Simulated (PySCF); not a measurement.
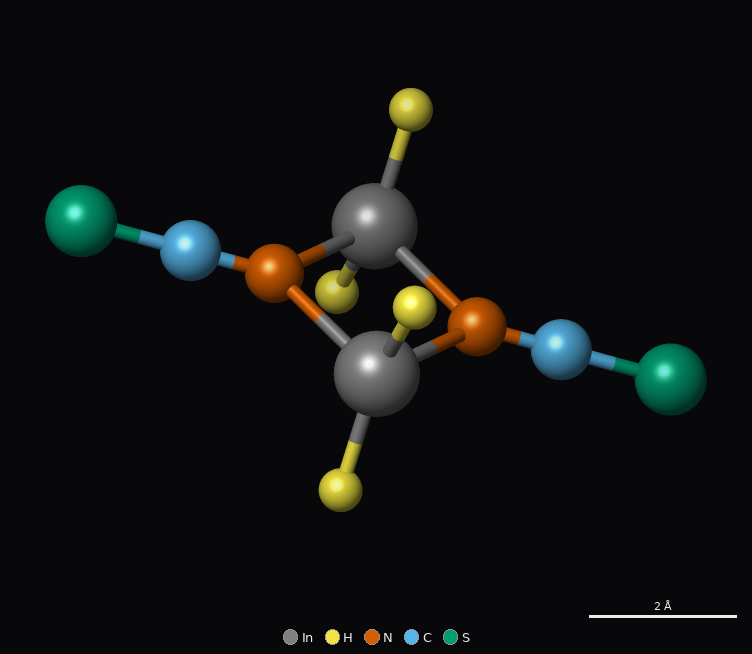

The geometry was computed by an optimisation with PBE0-D3(BJ)/def2-SVP. No frequency run is at hand to confirm it as a minimum.

Q: Which formula does it have?

A: C₂H₄In₂N₂S₂, 12 atoms: 2 carbon, 4 hydrogen, 2 indium, 2 nitrogen and 2 sulfur.

Q: How many bonds of each kind are drawn?

A: 4 In–H, 4 In–N, 2 C–N, 2 C–S. Sticks follow a distance rule.

The PBE0-D3(BJ)/def2-SVP geometry optimisation behind this (12 atoms in its input) took 6.6 min (wall time) on one thread of Arm Neoverse V1, with a peak memory of 0.75 GiB. The host was shared, so the time is rough.
